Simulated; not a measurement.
# GeH4N (SMILES [NH2][GeH2]) (doublet): what the fields show

```xyz
6

N     0.1974   -0.9056    0.1301
Ge   -0.4578    0.8181   -0.1558
H     0.0273   -1.5734   -0.6310
H    -0.0839   -1.3433    1.0151
H     0.2672    1.2941   -1.4656
H     0.0918    1.6461    1.0610
```

Method: UKS PBE-D4/def2-SVP.

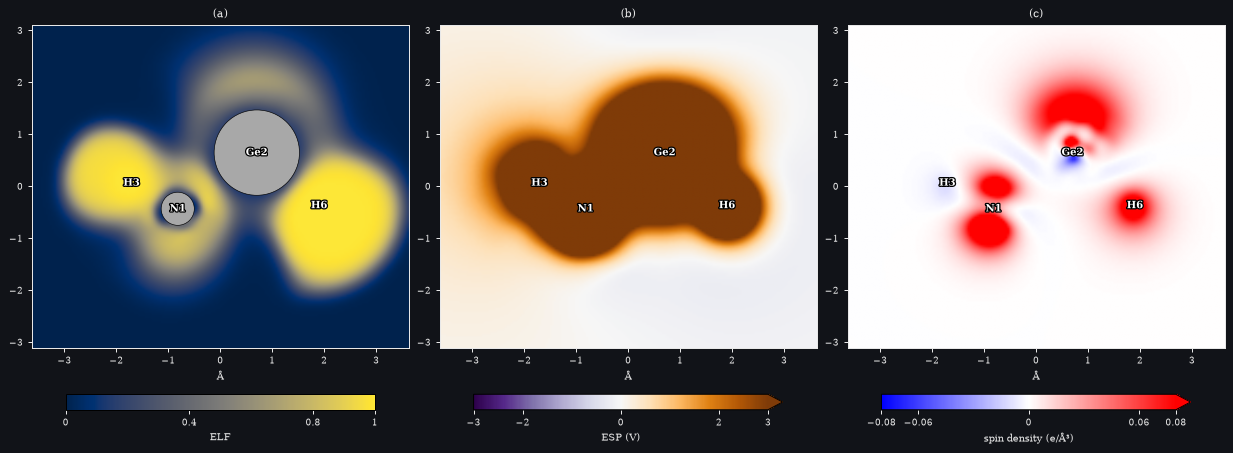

Figure 1. (a) ELF; (b) molecular electrostatic potential; (c) spin density on the plane of atoms N1, Ge2 and H6. Grey discs cover the atomic cores in the ELF map.

**What does the map show?**

Atoms in the plane: N, Ge and H. Ge–N (1.87 Å): the ELF peaks at about 0.90 in the valence shell of N, 0.6 Å from its nucleus, and is about 0.45 at the midpoint. N–H (1.03 Å): the ELF climbs to about 1 towards the hydrogen, as it does in any bond to H: an ordinary covalent bond to hydrogen. Ge–H (1.57 Å): the ELF climbs to about 1 towards the hydrogen. The unpaired spin (1 electron) lies mostly on Ge2 (about 0.6), N1 (about 0.2), H6 (about 0.1) and H5 (about 0.1), in electrons by Hirshfeld's partition. The potential has no marked negative region in this plane.

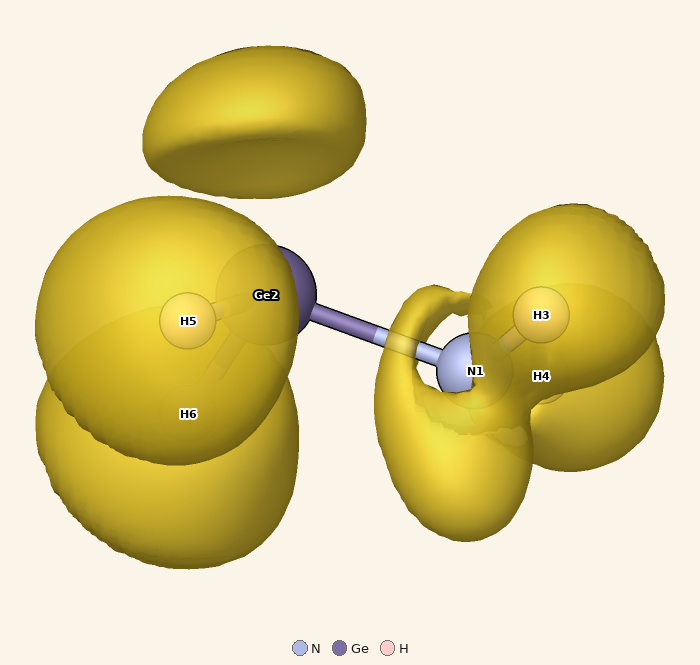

Figure 2. Isosurface of the electron localisation function at 0.8 (yellow), seen from one side. Only the valence region is drawn (cores and ρ < 0.01 e/Å³ removed).

**Identify the bonds, lone pairs and shells in this picture.**

At this value the surface marks out two regions around hydrogen nuclei, one lobe on Ge, pointing away from the bonds (non-bonding electrons) and one joined region spread over several atoms (H, N), in which their bonds and any lone pairs are merged.

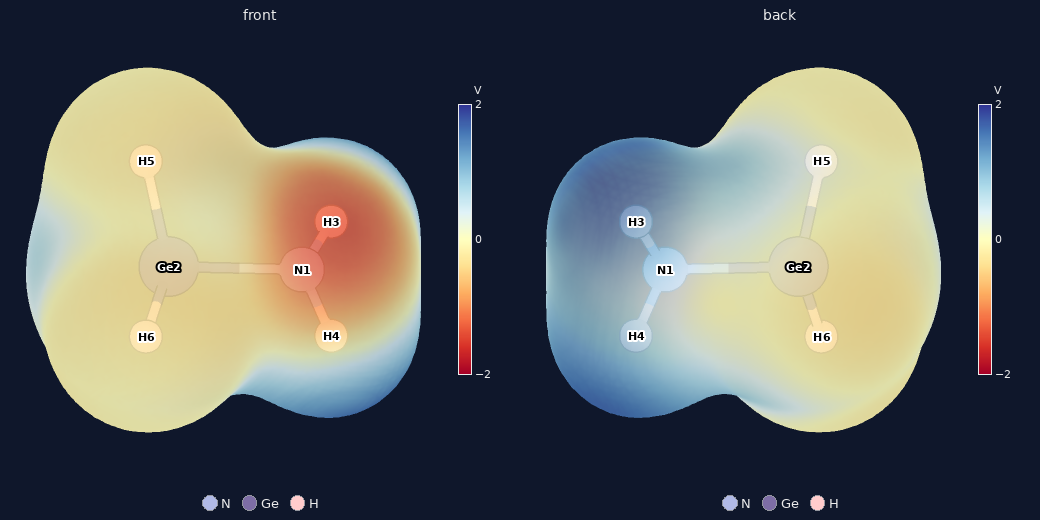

Figure 3. The electrostatic potential painted on the density surface at 0.002 e/bohr³, seen from the front and from behind; the colour scale runs from red (negative) to blue (positive).

**Describe the electrostatic potential map.**

The most negative region (about −1.3 V) lies over N1, the most positive (about +1.7 V) over H3 and H4. N1 is a likely acceptor of a hydrogen bond.

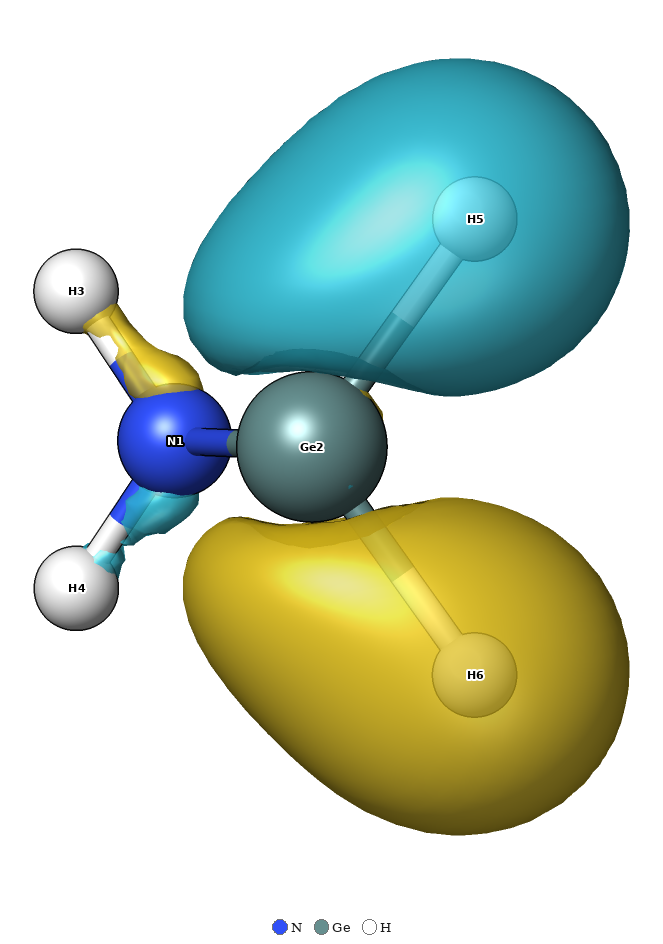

Figure 4. The HOMO−1 (β) at ±0.15 Å⁻³ᐟ² (yellow and cyan are the two phases), seen at an oblique angle.

**Describe this orbital and give its energy.**

Its weight (Hirshfeld) is mainly on Ge2 (about 40 %), H5 (about 25 %) and H6 (about 25 %). Its energy is −7.67 eV.

Timing: the PBE-D4/def2-SVP relaxation behind this (6 atoms in its input) took 29 s of wall time on one thread (processor not recorded). The command was `dft run input.yaml --threads 1 --pin off --max-ram 2048MiB --backend cpu --events-out ev --progress --plain --runs-dir out`. The program was a development build.
